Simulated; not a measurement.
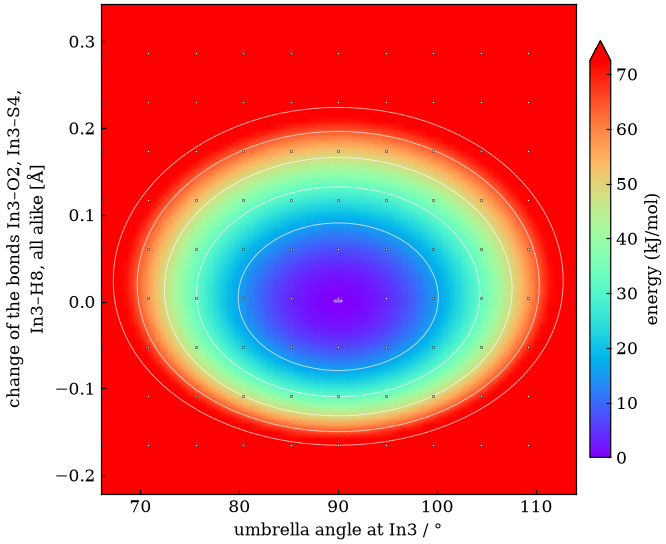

CH5InOS, SMILES C[O][InH][SH]. Coordinates scanned: (1) umbrella angle at In3 (between each of its bonds and their common axis; 90 is planar); (2) change of the bonds In3–O2, In3–S4, In3–H8, all alike. Nothing is relaxed (all other coordinates rigid). The scan uses an 11 × 11 grid. Points are written as (first, second). All energies are given in kJ/mol relative to the lowest grid point. The calculation used an electronic-structure code, RKS PBE0-D4/def2-TZVP.

The picture shows a smooth colour map with a few white contour lines, dots at the grid points, one colour for all values above the top of the scale. Between grid points the surface is interpolated.

**Estimate the position of the minimum and the force constants in these coordinates.**

The interpolated minimum is at the first coordinate ≈ 90.0°, the second coordinate ≈ 0.000 Å. The curvatures there are about 11 eV/rad² and 46 eV/Å², with a cross term of about 0 eV/(rad·Å). Round the minimum the two coordinates are nearly uncoupled. (1 eV is 96.5 kJ/mol.)

The run behind this (9 atoms in its input) took 39 min of wall time on one thread of Arm Neoverse N1. Launch command: `dft run input.yaml --threads 1 --pin off --max-ram 2560MiB --backend cpu --events-out ev --progress --plain --runs-dir out`. The host was shared with other jobs. The program was a development build.
